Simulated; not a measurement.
# Effective band structure of Ca4Si7Ge (Si on 88 % of the Ge sites, one arrangement)

Wanted: the spectral function A(k,E) of Ca4Si7Ge (Si on 88 % of the Ge sites, one arrangement) along the parent's path.

Calculated with an electronic-structure code; DFT, PBE, plane-wave PAW, default files, scalar-relativistic, in the first sound run; inputs show where later runs differ.

The structure was built from a prototype and need not be the compound's stable phase.

## 1. The structure

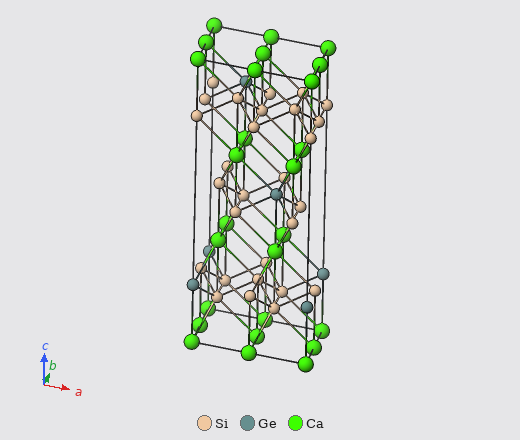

Start, viewed slightly off an axis; silicon light orange, germanium teal, calcium green. This picture shows the conventional cell, with its axes. Some periodic images of atoms are drawn too.

As a file:

```cif
data_structure
_symmetry_space_group_name_H-M 'P 1'
_symmetry_Int_Tables_number 1
_cell_length_a 6.9022
_cell_length_b 6.9022
_cell_length_c 6.9022
_cell_angle_alpha 112.086
_cell_angle_beta 67.914
_cell_angle_gamma 112.086
_cell_volume 271.60
loop_
_atom_site_label
_atom_site_type_symbol
_atom_site_fract_x
_atom_site_fract_y
_atom_site_fract_z
_atom_site_occupancy
Si1 Si 0.29852 0.20148 0.29852 1
Si2 Si 0.29852 0.70148 0.79852 1
Si3 Si 0.79852 0.70148 0.29852 1
Si4 Si 0.79852 0.20148 0.79852 1
Ge5 Ge 0.70148 0.79852 0.70148 1
Si6 Si 0.70148 0.29852 0.20148 1
Si7 Si 0.20148 0.29852 0.70148 1
Si8 Si 0.20148 0.79852 0.20148 1
Ca9 Ca 0.50000 0.00000 0.50000 1
Ca10 Ca 0.50000 0.50000 0.00000 1
Ca11 Ca 0.00000 0.50000 0.50000 1
Ca12 Ca 0.00000 0.00000 0.00000 1
```

## 2. Relaxation

Atoms near a foreign or missing neighbour move off the ideal sites, so they are relaxed first.

input.yaml

```yaml
crystal:
  lattice:
    - [0.0, -4.4518328642, -5.2746504527]
    - [-3.8554003538, -2.2259164321, 5.2746504527]
    - [-3.8554003538, 2.2259164321, -5.2746504527]
  atoms:
    - { symbol: Si, position: [0.298524, 0.201476, 0.298524] }
    - { symbol: Si, position: [0.298524, 0.701476, 0.798524] }
    - { symbol: Si, position: [0.798524, 0.701476, 0.298524] }
    - { symbol: Si, position: [0.798524, 0.201476, 0.798524] }
    - { symbol: Ge, position: [0.701476, 0.798524, 0.701476] }
    - { symbol: Si, position: [0.701476, 0.298524, 0.201476] }
    - { symbol: Si, position: [0.201476, 0.298524, 0.701476] }
    - { symbol: Si, position: [0.201476, 0.798524, 0.201476] }
    - { symbol: Ca, position: [0.5, 0.0, 0.5] }
    - { symbol: Ca, position: [0.5, 0.5, 0.0] }
    - { symbol: Ca, position: [0.0, 0.5, 0.5] }
    - { symbol: Ca, position: [0.0, 0.0, 0.0] }
kpoints:
  mp_grid: { grid: [6, 6, 6] }
scf:
  occupations: { method: fermi_dirac, width: 0.05 }
  n_extra_bands: 14
hamiltonian:
  xc: pbe
  pseudopotentials: { kind: paw }
output:
  forces: true
relax:
  f_tol: 0.04
  max_steps: 40
```

Run with:

```sh
dft run input.yaml --threads 4 --pin off --max-ram 12288MiB --backend cpu --events-out ev --progress --plain --runs-dir out
```

Numbers of over 12 decimals in the logs are rounded to 6 here.

Output:

```text
scf.n_extra_bands = 14 over 41 filled bands (N_el = 82.0): the run solves 55 bands
Engine: dft, aarch64-unknown-linux-gnu
Pseudopotentials: kind: paw
Pseudopotential: Si, paw, valence charge 4, recommended cutoff 420 eV (normal), Si.paw
Pseudopotential: Ge, paw, valence charge 14, recommended cutoff 420 eV (normal), Ge.paw
Pseudopotential: Ca, paw, valence charge 10, recommended cutoff 420 eV (normal), Ca.paw
Functional definition: PBE
  parameter kappa = 0.804
  parameter beta = 0.066725
  exchange = pbe_x(kappa = kappa, mu = beta*pi^2/3)
  correlation = pbe_c(beta = beta)
Crystal: 12 atoms, lattice volume = 271.596 Å³
Basis set: ecut = 420 eV, 5333 PW (Γ), exchange–correlation on 96×96×96 points (8 copies of the dense FFT grid, shifted against one another)
Bands: 55, of which v1, the nominal top of the filled ones, is band 41 counted from 1 (40 counted from 0)
Symmetry: 6 space group operations
Space group: R3m (ITA 160), of the structure as read, at distance tolerance 6.5e-5 Å
k-points: 32 of 216 (time reversal used)
Non-local potential: Si, projectors of the file, l = 0: 2, l = 1: 2, l = 2: 2
Non-local potential: Ge, projectors of the file, l = 0: 2, l = 1: 2, l = 2: 3, l = 3: 1
Non-local potential: Ca, projectors of the file, l = 0: 3, l = 1: 2, l = 2: 2
PAW form: soft (Blöchl's): semilocal exchange-correlation on the pseudo side does not see the compensation charge
PAW one-centre angular grid: Si, 110 points (default); XC on 64 Gauss nodes
PAW one-centre angular grid: Ge, 590 points (default); XC on 64 Gauss nodes
PAW one-centre angular grid: Ca, 110 points (default); XC on 64 Gauss nodes
Initial density: superposition of atomic densities (neutral atoms: chi_scale 0, normalization atom), corrected by the library's trained network
Initial wavefunctions: pseudopotential atomic-orbital guess
Functional: x = pbe(κ = 0.804, μ = 0.219515), c = pbe(β = 0.066725)
SCF iter   1: F=—  HF=-16017.625517 eV  |F-HF|=—  |Δ(HF+E_count)|=         —  Δρ=1.56e-3  dr2=1.48e-2  ethr=1.77e-3  ⟨swp⟩=8.9  Hψ=8600  notcnv=0  defer=32
preconditioner: auto → Kerker (q_TF=auto, 2.235 Å⁻¹)  [metal: Δε(μ)=0.070 eV  Ē_g=6.612 eV  σ=0.050 eV  W_gap=0.33  n_scr=56 (ndim 8)  ℏωp=14.3 eV  f_vac=0.000  D(μ)=1.86/eV (n_scr^D=6)]
SCF iter   2: F=—  HF=-16017.626919 eV  |F-HF|=—  |Δ(HF+E_count)|=   1.40e-3  Δρ=1.03e-3  dr2=7.18e-3  ethr=1.80e-5  ⟨swp⟩=2.0  Hψ=2619  notcnv=0  defer=78
SCF iter   3: F=—  HF=-16017.626499 eV  |F-HF|=—  |Δ(HF+E_count)|=   4.20e-4  Δρ=2.38e-4  dr2=2.66e-4  ethr=8.76e-6  ⟨swp⟩=2.0  Hψ=2118  notcnv=0  defer=78
SCF iter   4: F=—  HF=-16017.626529 eV  |F-HF|=—  |Δ(HF+E_count)|=   2.98e-5  Δρ=1.25e-4  dr2=5.99e-5  ethr=3.24e-7  ⟨swp⟩=2.1  Hψ=2817  notcnv=0  defer=78
iter 5 did not close the SCF: its close was put off for the readings that it lacked (scf_convergence_deferred on its scf_iter line)
SCF iter   5: F=-16017.626526 eV  HF=-16017.626545 eV  |F-HF|=1.91e-5  |Δ(HF+E_count)|=   1.62e-5  Δρ=6.14e-5  dr2=1.28e-5  ethr=7.31e-8  ⟨swp⟩=2.0  Hψ=2788  notcnv=0  defer=78
SCF iter   6: F=-16017.626539 eV  HF=-16017.626539 eV  |F-HF|=4.07e-8  |Δ(HF+E_count)|=   6.20e-6  Δρ=1.32e-5  dr2=6.95e-7  ethr=1.56e-8  ⟨swp⟩=2.0  Hψ=5260  notcnv=0
SCF 1 converged in 6 iterations: F = -16017.626539 eV  dr2 = 6.95e-7
  greatest PAW one-centre occupation: 0.998 electrons in one spin orbital (limit 2), on the Ge atom at site 4 (counted from 0), in its partial waves of l = 2
relax step   1: F+E_penalty+E_count = -16017.62653859 eV  Δ(F+E_penalty+E_count) = +0.000e0 eV  max|allowed force component| = 9.422e-1 eV/Å  Δτ_max = 0.0000 Å  (6 SCF iters, dr2 threshold 4.00e-5 eV, accepted)
Initial density: handed on by an earlier stage of this run
Initial wavefunctions: those handed on with the density
iter 1 solved again at ethr=3.54e-5 eV; its pass at ethr=3.10e-3 eV (dr2=2.91e-2 eV) is discarded
SCF iter   1: F=—  HF=-16017.827027 eV  |F-HF|=—  |Δ(HF+E_count)|=         —  Δρ=2.92e-3  dr2=3.11e-2  ethr=3.54e-5  ⟨swp⟩=2.4  Hψ=6683  notcnv=0  defer=139
preconditioner: auto → Kerker (q_TF=auto, 2.235 Å⁻¹)  [metal: Δε(μ)=0.025 eV  Ē_g=6.714 eV  σ=0.050 eV  W_gap=0.12  n_scr=56 (ndim 8)  ℏωp=14.3 eV  f_vac=0.000  D(μ)=2.61/eV (n_scr^D=14)]
SCF iter   2: F=—  HF=-16017.822319 eV  |F-HF|=—  |Δ(HF+E_count)|=   4.71e-3  Δρ=1.73e-3  dr2=1.15e-2  ethr=3.54e-5  ⟨swp⟩=1.0  Hψ=1628  notcnv=0  defer=139
SCF iter   3: F=—  HF=-16017.820153 eV  |F-HF|=—  |Δ(HF+E_count)|=   2.17e-3  Δρ=2.36e-4  dr2=3.44e-4  ethr=1.41e-5  ⟨swp⟩=2.0  Hψ=2079  notcnv=0  defer=139
SCF iter   4: F=—  HF=-16017.820147 eV  |F-HF|=—  |Δ(HF+E_count)|=   5.32e-6  Δρ=9.77e-5  dr2=5.88e-5  ethr=4.19e-7  ⟨swp⟩=2.0  Hψ=2811  notcnv=0  defer=139
SCF iter   5: F=-16017.820135 eV  HF=-16017.820153 eV  |F-HF|=1.83e-5  |Δ(HF+E_count)|=   5.73e-6  Δρ=5.29e-5  dr2=1.11e-5  ethr=6.77e-8  ⟨swp⟩=4.0  Hψ=5129  notcnv=0
SCF 2 converged in 5 iterations: F = -16017.820135 eV  dr2 = 1.11e-5
relax step   2: F+E_penalty+E_count = -16017.82013486 eV  Δ(F+E_penalty+E_count) = -1.936e-1 eV  max|allowed force component| = 1.484e-1 eV/Å  Δτ_max = 0.0793 Å  (5 SCF iters, dr2 threshold 5.55e-5 eV, accepted)
SCF iter   1: F=—  HF=-16017.826711 eV  |F-HF|=—  |Δ(HF+E_count)|=         —  Δρ=1.20e-3  dr2=8.56e-3  ethr=2.80e-5  ⟨swp⟩=5.3  Hψ=4598  notcnv=0  defer=138
preconditioner: auto → Kerker (q_TF=auto, 2.235 Å⁻¹)  [metal: Δε(μ)=0.037 eV  Ē_g=6.697 eV  σ=0.050 eV  W_gap=0.18  n_scr=56 (ndim 8)  ℏωp=14.3 eV  f_vac=0.000  D(μ)=2.52/eV (n_scr^D=14)]
SCF iter   2: F=—  HF=-16017.825311 eV  |F-HF|=—  |Δ(HF+E_count)|=   1.40e-3  Δρ=6.82e-4  dr2=3.43e-3  ethr=1.04e-5  ⟨swp⟩=1.0  Hψ=2048  notcnv=0  defer=138
SCF iter   3: F=—  HF=-16017.824443 eV  |F-HF|=—  |Δ(HF+E_count)|=   8.68e-4  Δρ=1.46e-4  dr2=3.17e-4  ethr=4.18e-6  ⟨swp⟩=2.1  Hψ=2291  notcnv=0  defer=138
SCF iter   4: F=—  HF=-16017.824343 eV  |F-HF|=—  |Δ(HF+E_count)|=   9.97e-5  Δρ=8.92e-5  dr2=5.18e-5  ethr=3.86e-7  ⟨swp⟩=2.0  Hψ=2810  notcnv=0  defer=138
SCF iter   5: F=—  HF=-16017.824499 eV  |F-HF|=—  |Δ(HF+E_count)|=   1.56e-4  Δρ=4.81e-5  dr2=1.09e-5  ethr=6.31e-8  ⟨swp⟩=2.0  Hψ=2808  notcnv=0  defer=138
SCF iter   6: F=—  HF=-16017.824498 eV  |F-HF|=—  |Δ(HF+E_count)|=   1.40e-6  Δρ=1.42e-5  dr2=7.21e-7  ethr=1.33e-8  ⟨swp⟩=2.0  Hψ=2808  notcnv=0  defer=138
SCF iter   7: F=-16017.824498 eV  HF=-16017.824498 eV  |F-HF|=4.53e-9  |Δ(HF+E_count)|=   4.74e-7  Δρ=3.29e-6  dr2=4.74e-8  ethr=1.22e-10  ⟨swp⟩=3.0  Hψ=6120  notcnv=0
SCF 3 converged in 7 iterations: F = -16017.824498 eV  dr2 = 4.74e-8
relax step   3: F+E_penalty+E_count = -16017.82449817 eV  Δ(F+E_penalty+E_count) = -4.363e-3 eV  max|allowed force component| = 8.291e-2 eV/Å  Δτ_max = 0.0280 Å  (7 SCF iters, accepted)
[...]
relax step   4: F+E_penalty+E_count = -16017.82583176 eV  Δ(F+E_penalty+E_count) = -1.334e-3 eV  max|allowed force component| = 4.518e-2 eV/Å  Δτ_max = 0.0118 Å  (6 SCF iters, accepted)
SCF iter   1: F=—  HF=-16017.826249 eV  |F-HF|=—  |Δ(HF+E_count)|=         —  Δρ=2.10e-4  dr2=1.72e-4  ethr=3.47e-6  ⟨swp⟩=2.2  Hψ=3272  notcnv=0  defer=145
preconditioner: auto → Kerker (q_TF=auto, 2.235 Å⁻¹)  [metal: Δε(μ)=0.037 eV  Ē_g=6.693 eV  σ=0.050 eV  W_gap=0.18  n_scr=56 (ndim 8)  ℏωp=14.3 eV  f_vac=0.000  D(μ)=2.49/eV (n_scr^D=14)]
SCF iter   2: F=—  HF=-16017.826235 eV  |F-HF|=—  |Δ(HF+E_count)|=   1.42e-5  Δρ=1.35e-4  dr2=8.69e-5  ethr=2.10e-7  ⟨swp⟩=1.0  Hψ=2048  notcnv=0  defer=145
SCF iter   3: F=—  HF=-16017.826394 eV  |F-HF|=—  |Δ(HF+E_count)|=   1.59e-4  Δρ=2.42e-5  dr2=5.29e-6  ethr=1.06e-7  ⟨swp⟩=2.5  Hψ=2279  notcnv=0  defer=145
SCF iter   4: F=—  HF=-16017.826394 eV  |F-HF|=—  |Δ(HF+E_count)|=   6.45e-7  Δρ=1.17e-5  dr2=7.99e-7  ethr=6.46e-9  ⟨swp⟩=2.0  Hψ=2807  notcnv=0  defer=145
SCF iter   5: F=—  HF=-16017.826393 eV  |F-HF|=—  |Δ(HF+E_count)|=   2.86e-7  Δρ=5.54e-6  dr2=1.47e-7  ethr=9.75e-10  ⟨swp⟩=2.0  Hψ=2801  notcnv=0  defer=145
SCF iter   6: F=-16017.826393 eV  HF=-16017.826393 eV  |F-HF|=2.07e-10  |Δ(HF+E_count)|=   4.22e-8  Δρ=2.02e-6  dr2=1.74e-8  ethr=1.22e-10  ⟨swp⟩=4.0  Hψ=5174  notcnv=0
SCF 5 converged in 6 iterations: F = -16017.826393 eV  dr2 = 1.74e-8
relax step   5: F+E_penalty+E_count = -16017.82639341 eV  Δ(F+E_penalty+E_count) = -5.617e-4 eV  max|allowed force component| = 5.593e-3 eV/Å  Δτ_max = 0.0056 Å  (6 SCF iters, accepted)
SCF converged after 6 iterations
Free energy (F): -16017.826393 eV
Harris-Foulkes:  -16017.826393 eV  (|F-HF|=2.07e-10)
Internal energy: -16017.805298 eV  (E = F + TS)
E sigma→0 (E₀):  -16017.815846 eV
Entropy (-TS):   -0.021096 eV (-1.758 meV/atom)
Fermi energy:    7.555995 eV
--- Per-component energies (eV) ---
  E_band       = -667.110050
  E_kinetic    = 1506.203464
  E_local      = -6208.533233  (includes V_loc(G=0)·N_el)
  E_nonlocal   = 853.373605
  E_hartree    = 2423.873221
  E_xc         = -1012.349258
  E_vxc        = -1078.675627  (∫ρ·V_xc dr)
  E_paw        = -9041.613512  (= ΣΔE_a)
  E_vpaw       = -587.224912  (= ΣTr[D̂ρ^β])
  E_aug_tail   = 0.000305  (compensation charges beyond the density's cutoff)
  E_ewald      = -4538.759890
  E_smearing   = -0.021096  (= −TS)
  E_closure    = 0.000000  (closes the sum)
  Σ components = -16017.826393   (vs F -16017.826393, Δ=0.00e0)
--- Forces (eV/Å), atoms counted from 1 ---
  atom   1  Si     0.00000000     0.00000000     0.00276207
  atom   2  Si     0.00000000    -0.00204725     0.00163328
  atom   3  Si    -0.00177297     0.00102363     0.00163328
  atom   4  Si     0.00177297     0.00102363     0.00163328
  atom   5  Ge    -0.00000000    -0.00000000    -0.00559677
  atom   6  Si    -0.00000000    -0.00431224    -0.00180301
  atom   7  Si    -0.00373451     0.00215612    -0.00180301
  atom   8  Si     0.00373451     0.00215612    -0.00180301
  atom   9  Ca     0.00000000    -0.00000000     0.00284074
  atom  10  Ca     0.00000000     0.00250409     0.00015222
  atom  11  Ca     0.00216860    -0.00125204     0.00015222
  atom  12  Ca    -0.00216860    -0.00125204     0.00015222
  max |Σ_I F_I| component: 4.65e-5 eV/Å
--- Relaxed structure (5 steps of the walk, 5 accepted, 0 SCFs on fresh bases) ---
  F+E_penalty+E_count = -16017.82639341 eV   max|allowed force component| = 5.593e-3 eV/Å
  atoms:
    - { symbol: Si, position: [0.302908, 0.197092, 0.302908] }
    - { symbol: Si, position: [0.297039, 0.696138, 0.803862] }
    - { symbol: Si, position: [0.803862, 0.696138, 0.297039] }
    - { symbol: Si, position: [0.803862, 0.202961, 0.803862] }
    - { symbol: Ge, position: [0.699965, 0.800035, 0.699965] }
    - { symbol: Si, position: [0.697890, 0.303000, 0.197000] }
    - { symbol: Si, position: [0.197000, 0.303000, 0.697890] }
    - { symbol: Si, position: [0.197000, 0.802110, 0.197000] }
    - { symbol: Ca, position: [0.500473, -0.000473236, 0.500473] }
    - { symbol: Ca, position: [0.497986, 0.498993, 0.00100694] }
    - { symbol: Ca, position: [0.00100694, 0.498993, 0.497986] }
    - { symbol: Ca, position: [0.00100694, 0.00201355, 0.00100694] }
```

Elapsed: 41 s, on 4 threads of Arm Neoverse V1, shared host; peak memory 0.82 GiB.

Relaxation path:

```csv
step,energy less that of the first step (eV),largest force component (eV/Å)
1,0.0000,0.9422
2,-0.1936,0.1484
3,-0.1980,0.0829
4,-0.1993,0.0452
5,-0.1999,0.0056
```

Forces are held to the 6 operations that the run works with; a distortion that breaks them can't arise in this run.

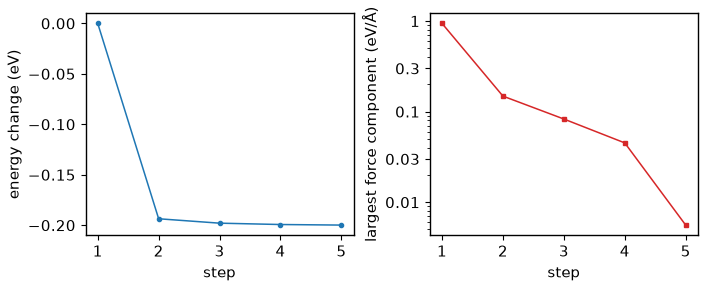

Energy and largest force along the relaxation.

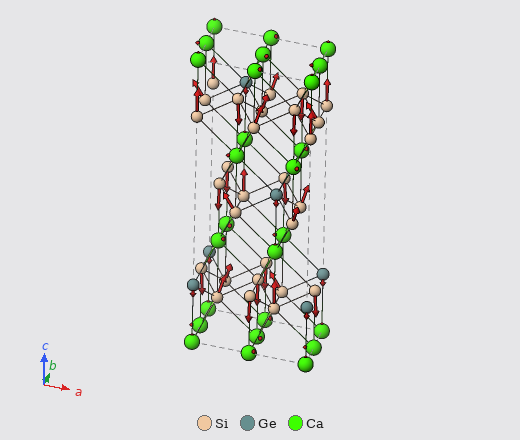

Displacements in the relaxation, exaggerated; the longest in the cell stands for 0.07 Å. Some periodic images of atoms are drawn too.

The atoms that moved most (Å):

```csv
atom,dx,dy,dz,length
Si1,0.000,0.000,-0.069,0.069
Si8,0.003,0.002,0.066,0.066
Si7,-0.003,0.002,0.066,0.066
Si6,0.000,-0.004,0.066,0.066
Si3,0.026,-0.015,-0.048,0.057
Si2,0.000,0.030,-0.048,0.057
Si4,-0.026,-0.015,-0.048,0.057
Ge5,0.000,0.000,0.024,0.024
```

This step gave:

```yaml
free_energy: -16017.8264 eV
energy_at_zero_smearing: -16017.8158 eV
smearing_term_ts: 0.02110 eV
fermi_energy: 7.556 eV
symmetry_operations: 6
```

The relaxation ends 17 meV an atom lower, with a largest force component of 0.0056 eV/Å.

[end of part 1 of 3]

[Logs are printed without paths, hosts, clocks, repeated set-up lines and the standing remarks that a program may print on its own settings, such as how far it seeks lower states.]

[Hosts, paths, dates, database ids (printed as entryN), source tags and the programs' standing remarks are cut or masked in the printed files.]

[Maps of the electrostatic potential energy from the program leave out the sawtooth potential of an applied field or a dipole correction, so their vacuum need not be flat; work functions include it.]
